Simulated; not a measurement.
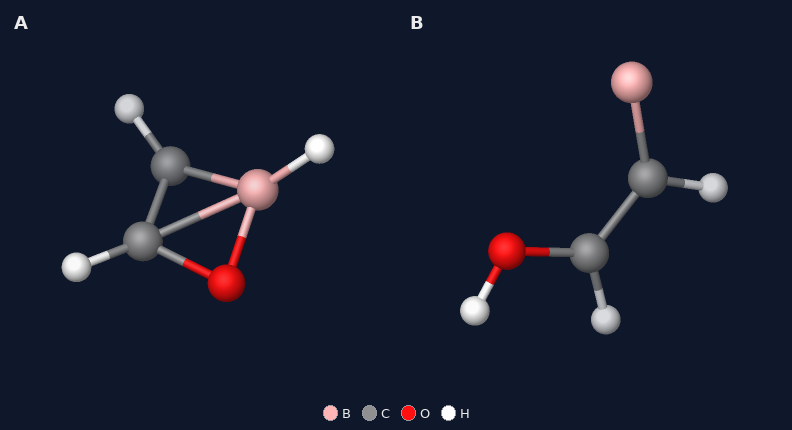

2 stationary structures of one formula. Geometries: PBE0-D4/def2-TZVP. Electronic energies: RHF-CCSD(T) (frozen core)/def2-TZVPP, without zero-point energy. No frequency run is at hand to confirm each as a minimum. Each is one conformer, not always the lowest.

> Which is lowest in energy, and by how much?

A is lowest (C1); B lies 253.0 kJ/mol above it (Cs).

Give E(B) − E(A) in kJ/mol at these levels too: B3LYP-D4/def2-TZVPP; RHF-CCSD(T) (frozen core)/def2-TZVPP; PBE0-D4/def2-TZVPP; PBE-D4/def2-TZVPP; PBE0-D4/def2-TZVP; r2SCAN-D4/def2-TZVPP; ωB97M-V/def2-TZVPP.

| level | E(B) − E(A) (kJ/mol) |
| --- | --- |
| B3LYP-D4/def2-TZVPP | +253.9 |
| RHF-CCSD(T) (frozen core)/def2-TZVPP | +253.0 |
| PBE0-D4/def2-TZVPP | +273.8 |
| PBE-D4/def2-TZVPP | +271.5 |
| PBE0-D4/def2-TZVP | +277.6 |
| r2SCAN-D4/def2-TZVPP | +276.7 |
| ωB97M-V/def2-TZVPP | +262.1 |

Cost: 14 timed runs behind this (inputs of 7 atoms) took 2.2 to 51 s of wall time each (median 4.7 s), on 2 threads of Arm Neoverse N1. The hosts were shared with other jobs. The program was a development build.
